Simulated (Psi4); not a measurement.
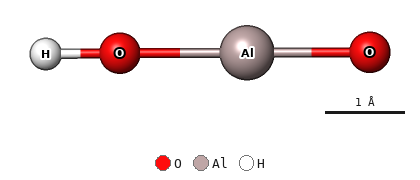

The structure (ball-and-stick view, seen on its broad side). Sticks mark near contacts. Bond lengths as drawn: Al–O 1.57 to 1.63 Å and H–O 0.95 Å.

AlHO2: polarizability calculation

AlHO2, SMILES [O]=[Al][OH], computed with B3LYP/def2-SVP, RKS (Psi4 1.11).

The geometry comes from this level: GFN2-xTB.

Input file (calc.in)
```
memory 1.6 GB

molecule {
  0 1
  O     -3.03457890    -2.65268415    -1.23058965
  Al    -0.89576798    -0.78436862    -0.36156130
  O      1.32044613     1.15091880     0.53876092
  H      2.60990075     2.28613397     1.05339003
  units au
  symmetry c1
}

set globals {
  basis                def2-SVP
  puream               true
  scf_type             pk
  dft_radial_points    99
  dft_spherical_points 590
}

properties("b3lyp", properties=['dipole_polarizabilities'])
```

Machine: 1 thread of Intel Xeon (Granite Rapids), 16 GiB of memory available, shared host.

Run as:
```bash
psi4 -i calc.in -o calc.out -n 1
```

The program's output
```
Psi4 1.11 release

   => Loading Basis Set <=

    Name: DEF2-SVP
    Role: ORBITAL
    Keyword: BASIS

         ---------------------------------------------------------
                                   SCF
                              RKS Reference
                        1 Threads,   1525 MiB Core
         ---------------------------------------------------------

  ==> Geometry <==

    Molecular point group: c1
    Full point group: C1

    Geometry (in Bohr), charge = 0, multiplicity = 1:

       Center              X                  Y                   Z               Mass
    ------------   -----------------  -----------------  -----------------  -----------------
         O           -2.218357807734    -1.937768599300    -0.901148924795    15.994914619570
         AL          -0.079546887734    -0.069453069300    -0.032120574795    26.981538530000
         O            2.136667222266     1.865834350700     0.868201645205    15.994914619570
         H            3.426121842266     3.001049520700     1.382830755205     1.007825032230

  Running in c1 symmetry.

  Rotational constants: A = 415612.22207  B =      0.19069  C =      0.19069 [cm^-1]
  Rotational constants: A = 12459740962.83307  B =   5716.86751  C =   5716.86491 [MHz]
  Nuclear repulsion =   87.552351018068592

  Charge       = 0
  Multiplicity = 1
  Electrons    = 30
  Nalpha       = 15
  Nbeta        = 15

  ==> Algorithm <==

  SCF Algorithm Type is PK.
  DIIS enabled.
  MOM disabled.
  Fractional occupation disabled.
  Guess Type is SAD.
  Energy threshold   = 1.00e-06
  Density threshold  = 1.00e-06
  Integral threshold = 1.00e-12

  ==> Primary Basis <==

  Basis Set: DEF2-SVP
    Blend: DEF2-SVP
    Number of shells: 23
    Number of basis functions: 51
    Number of Cartesian functions: 54
    Spherical Harmonics?: true
    Max angular momentum: 2

  ==> DFT Potential <==

   => LibXC <=

    Version 7.1.2

   => Composite Functional: B3LYP <=

    B3LYP Hyb-GGA Exchange-Correlation Functional

    Deriv               =              1
    GGA                 =           TRUE
    Meta                =          FALSE

    Exchange Hybrid     =           TRUE
    MP2 Hybrid          =          FALSE

   => Exchange Functionals <=

    0.0800   Slater exchange
    0.7200         Becke 88

   => Exact (HF) Exchange <=

    0.2000               HF

   => Correlation Functionals <=

    0.1900   Vosko, Wilk & Nusair (VWN5_RPA)
    0.8100   Lee, Yang & Parr

   => LibXC Density Thresholds  <==

    XC_HYB_GGA_XC_B3LYP:  1.00E-15

   => Molecular Quadrature <=

    Radial Scheme          =       TREUTLER
    Pruning Scheme         =           NONE
    Nuclear Scheme         =       TREUTLER

    Blocking Scheme        =         OCTREE
    BS radius alpha        =              1
    Pruning alpha          =              1
    Radial Points          =             99
    Spherical Points       =            590
    Total Points           =         224447
    Total Blocks           =           1693
    Max Points             =            256
    Max Functions          =             50
    Weights Tolerance      =       1.00E-15

  ==> Integral Setup <==

  Using in-core PK algorithm.
   Calculation information:
      Number of atoms:                   4
      Number of AO shells:              23
      Number of primitives:             47
      Number of atomic orbitals:        54
      Number of basis functions:        51

      Integral cutoff                 1.00e-12
      Number of threads:                 1

  Performing in-core PK
  Using 1759602 doubles for integral storage.
  We computed 34714 shell quartets total.
  Whereas there are 38226 unique shell quartets.

  ==> DiskJK: Disk-Based J/K Matrices <==

    J tasked:                  Yes
    K tasked:                  Yes
    wK tasked:                  No
    Memory [MiB]:              885
    Schwarz Cutoff:          1E-12

  Cached 100.0% of DFT collocation blocks in 0.252 [GiB].

  Minimum eigenvalue in the overlap matrix is 1.0764050158E-02.
  Reciprocal condition number of the overlap matrix is 2.8547460193E-03.
    Using symmetric orthogonalization.

  ==> Pre-Iterations <==

  SCF Guess: Superposition of Atomic Densities via on-the-fly atomic UHF (no occupation information).

   -------------------------
    Irrep   Nso     Nmo
   -------------------------
     A         51      51
   -------------------------
    Total      51      51
   -------------------------

  ==> Iterations <==

                        Total Energy        Delta E     RMS |[F,P]|

   @RKS iter SAD:  -392.59191078372226   -3.92592e+02   0.00000e+00
   @RKS iter   1:  -392.75572025604401   -1.63809e-01   2.28866e-02 ADIIS/DIIS
   @RKS iter   2:  -387.79424948499485    4.96147e+00   4.94747e-02 ADIIS/DIIS
   @RKS iter   3:  -393.00214878847260   -5.20790e+00   1.69203e-02 ADIIS/DIIS
   @RKS iter   4:  -393.27210236747305   -2.69954e-01   7.40575e-03 ADIIS/DIIS
   @RKS iter   5:  -393.32459843922686   -5.24961e-02   4.31057e-04 ADIIS/DIIS
   @RKS iter   6:  -393.32490334354321   -3.04904e-04   1.83894e-04 ADIIS/DIIS
   @RKS iter   7:  -393.32493344604057   -3.01025e-05   7.45591e-05 DIIS
   @RKS iter   8:  -393.32493925051790   -5.80448e-06   2.01819e-05 DIIS
   @RKS iter   9:  -393.32493971946394   -4.68946e-07   1.23587e-06 DIIS
   @RKS iter  10:  -393.32493972105232   -1.58838e-09   3.80368e-07 DIIS
  Energy and wave function converged.

  ==> Post-Iterations <==

   Electrons on quadrature grid:
      Ntotal   =   30.0000000333 ; deviation = 3.327e-08

    Orbital Energies [Eh]
    ---------------------

    Doubly Occupied:

       1A    -56.032524     2A    -19.154558     3A    -19.054882
       4A     -4.143948     5A     -2.700556     6A     -2.700556
       7A     -2.695553     8A     -0.993984     9A     -0.831229
      10A     -0.574530    11A     -0.367021    12A     -0.367020
      13A     -0.295090    14A     -0.254367    15A     -0.254367

    Virtual:

      16A     -0.077658    17A      0.019001    18A      0.019002
      19A      0.057849    20A      0.148702    21A      0.176012
      22A      0.313427    23A      0.313427    24A      0.434443
      25A      0.434443    26A      0.521955    27A      0.572247
      28A      0.572256    29A      0.769630    30A      0.945699
      31A      0.945708    32A      0.982456    33A      1.067465
      34A      1.088412    35A      1.088412    36A      1.277352
      37A      1.329567    38A      1.524099    39A      1.524181
      40A      1.724816    41A      2.352860    42A      2.594375
      43A      2.594375    44A      2.717386    45A      2.717386
      46A      2.818923    47A      2.818950    48A      3.010965
      49A      3.010991    50A      3.308939    51A      3.771105

    Final Occupation by Irrep:
              A
    DOCC [    15 ]
    NA   [    15 ]
    NB   [    15 ]

  @RKS Final Energy:  -393.32493972105232

   => Energetics <=

    Nuclear Repulsion Energy =             87.5523510180685918
    One-Electron Energy =                -719.9280702057866392
    Two-Electron Energy =                 268.3800344792570058
    DFT Exchange-Correlation Energy =     -29.3292550125913145
    Empirical Dispersion Energy =           0.0000000000000000
    VV10 Nonlocal Energy =                  0.0000000000000000
    Total Energy =                       -393.3249397210523171

Computation Completed

Properties will be evaluated at   0.000000,   0.000000,   0.000000 [a0]

Properties computed using the B3LYP density matrix

 Multipole Moments:

 ------------------------------------------------------------------------------------
     Multipole            Electronic (a.u.)      Nuclear  (a.u.)        Total (a.u.)
 ------------------------------------------------------------------------------------

 L = 1.  Multiply by 2.5417464519 to convert [e a0] to [Debye]
 Dipole X            :         -0.2093815            1.7384876            1.5291061
 Dipole Y            :         -0.1835602            1.5226856            1.3391254
 Dipole Z            :         -0.0837449            0.7016850            0.6179401
 Magnitude           :                                                    2.1244463

 ------------------------------------------------------------------------------------

         ---------------------------------------------------------
                       CPSCF Linear Response Solver
         ---------------------------------------------------------

   ==> Requested Responses <==

    Dipole polarizabilities

   ==> Coupled-Perturbed RKS Solver <==

    Maxiter             =         100
    Convergence         =   1.000E-06
    Number of equations =           3
   -----------------------------------------------------
     Iter   Residual RMS      Max RMS  Remain  Time [s]
   -----------------------------------------------------
    Guess      3.099e+00    3.421e+00       3         0
        1      1.805e+00    1.830e+00       3         1
        2      3.696e-01    3.837e-01       3         1
        3      1.671e-01    1.756e-01       3         2
        4      5.038e-02    5.479e-02       3         3
        5      7.196e-03    7.350e-03       3         3
        6      1.899e-03    2.052e-03       3         4
        7      2.288e-04    2.330e-04       3         4
        8      2.231e-05    2.351e-05       3         5
        9      4.764e-06    5.047e-06       3         5
       10      7.153e-07    8.067e-07       0         6
   -----------------------------------------------------

    Solver has converged.

   ==> Response Properties <==

    => Dipole polarizabilities <=

              X          Y          Z
    ----- ---------- ---------- ----------
      X     28.53427    5.27232    2.44872
      Y      5.27232   27.10911    2.13997
      Z      2.44872    2.13997   23.49539

	total time  =         10 seconds =       0.17 minutes

    Psi4 run time: 0:00:10.03
```

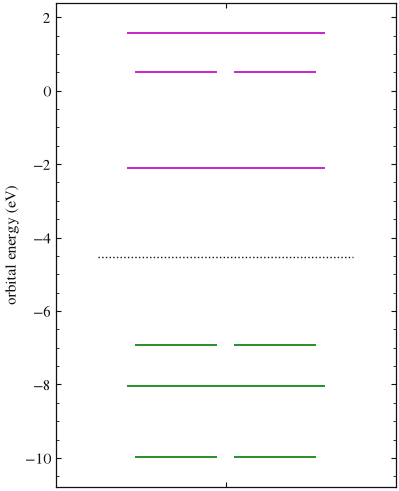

Orbital energies near the frontier; the dotted line parts filled from empty levels, and levels within 0.02 eV of each other stand side by side. Highest filled −6.92 eV, lowest empty −2.11 eV, 4.81 eV apart.

Summary

- outcome: converged
- total energy: −393.324940 hartree
- basis functions: 51
- HOMO: −6.92 eV
- LUMO: −2.11 eV
- dipole moment: 5.40 D
- wall time: 12 s
- peak memory: 0.48 GiB
